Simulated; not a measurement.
```sh
dft run in.yaml --threads 2 --pin off --events-out ev --progress --plain --max-ram 4352MiB
```

```yaml
crystal:
  periodic: [false, false, false]
  atoms:
    - {symbol: C, position_ang: [0.311340, -0.268517, -0.116800]}
    - {symbol: Si, position_ang: [0.446229, 1.603589, 0.547005]}
    - {symbol: Se, position_ang: [-1.385272, 0.009346, 0.129426]}
    - {symbol: H, position_ang: [-1.002704, 2.104219, 0.851610]}
basis:
  gaussian: {orbitals: def2-TZVPP}
total_charge: 1
hamiltonian: {xc: pbe, dispersion: d4}
```

Describe the molecule in this file.

The species is CHSeSi⁺. This geometry has Cs symmetry. All atoms lie on one plane.

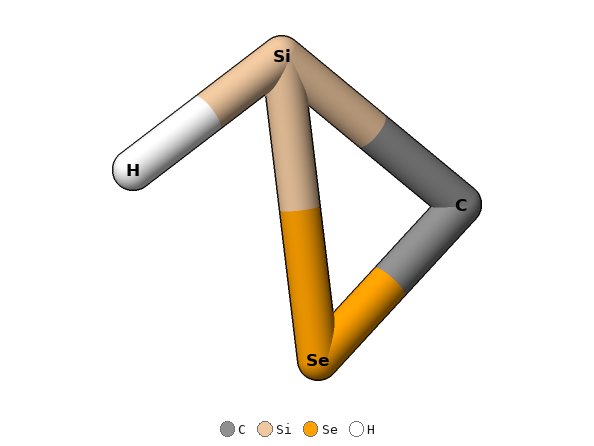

Run time: the PBE-D4/def2-TZVPP run behind this (4 atoms in its input) needed 1.5 s on 2 threads of Arm Neoverse V1. The host was shared with other jobs. The program was a development build.
